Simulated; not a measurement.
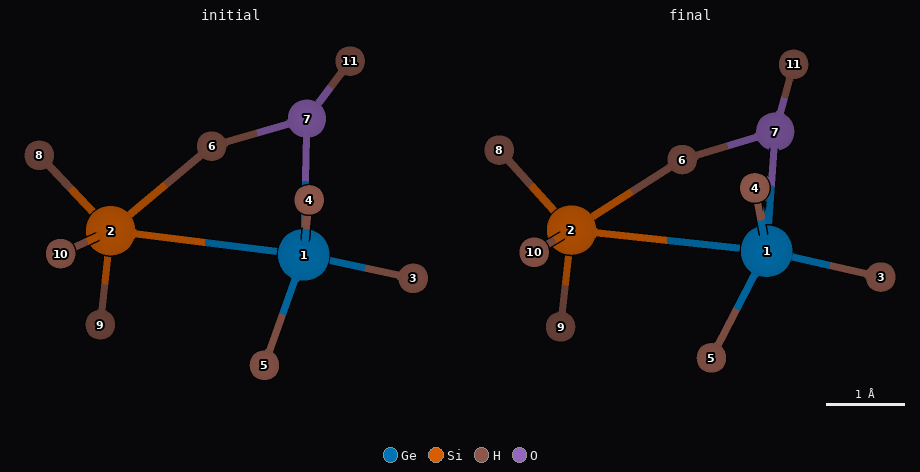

The structure of GeSiH$_{8}$O before (left) and after (right) a constrained relaxation, at one scale.

A ball-and-stick model, seen at a tilt.

The reaction that was planned forms Ge1–O7, Si2–H6 and breaks Ge1–Si2, H6–O7 (atoms numbered from 1 in input order).

Theory: RKS PBE0-D4/def2-SVP.

The input:
```yaml
crystal:
  periodic: [false, false, false]
  atoms:
    - {symbol: Ge, position_ang: [-0.882900, -0.927600, -0.143700]}
    - {symbol: Si, position_ang: [0.348600, 1.458300, -0.240700]}
    - {symbol: H, position_ang: [-0.810400, -2.322900, -0.720500]}
    - {symbol: H, position_ang: [-1.643600, -0.996800, 1.155100]}
    - {symbol: H, position_ang: [-1.848900, -0.256500, -1.146800]}
    - {symbol: H, position_ang: [1.043400, 0.032400, 0.441300]}
    - {symbol: O, position_ang: [1.077300, -1.222800, 0.682900]}
    - {symbol: H, position_ang: [1.488600, 2.232900, 0.299800]}
    - {symbol: H, position_ang: [0.419700, 1.670800, -1.691500]}
    - {symbol: H, position_ang: [-0.826300, 2.202000, 0.229000]}
    - {symbol: H, position_ang: [1.634400, -1.869800, 1.135200]}
basis:
  gaussian: {orbitals: def2-SVP}
hamiltonian: {xc: pbe0, dispersion: d4}
relax: {f_tol: 0.04, max_steps: 150, escape_saddle: false, constraints: [{distance: [0, 6]}, {distance: [1, 5]}, {distance: [0, 1]}, {distance: [5, 6]}]}
```

Run as
```bash
dft run in.yaml --threads 4 --pin off --events-out ev --progress --plain --max-ram 9574MiB
```

Question: Describe what moved and what it gained.

Answer: The largest move after the best rigid fit is that of H11, 0.40 Å. By element the largest moves are H 0.40 Å, O 0.36 Å, Ge 0.07 Å, Si 0.02 Å. Near-neighbour distances that change, for instance: Si2–H10 1.468 → 1.499 Å, Ge1–H3 1.512 → 1.542 Å, Ge1–H4 1.507 → 1.535 Å, Si2–H8 1.480 → 1.506 Å. Bond angles that change, for instance: Ge1–O7–H11 143.0° → 113.1°, H6–O7–H11 139.6° → 113.9°, H5–Ge1–O7 151.6° → 135.6°. Over 8 accepted moves (10 points after the start) the energy falls by 0.323 eV. The largest force component left free by the constraints goes from 0.57 to 0.032 eV/Å. The line search rejected the trial steps at points 3, 9 of the run, counted from 0.

The PBE0-D4/def2-SVP run behind this (11 atoms in its input) took 19 s on 4 threads of Arm Neoverse V1. The host was shared with other jobs. The program was a development build.
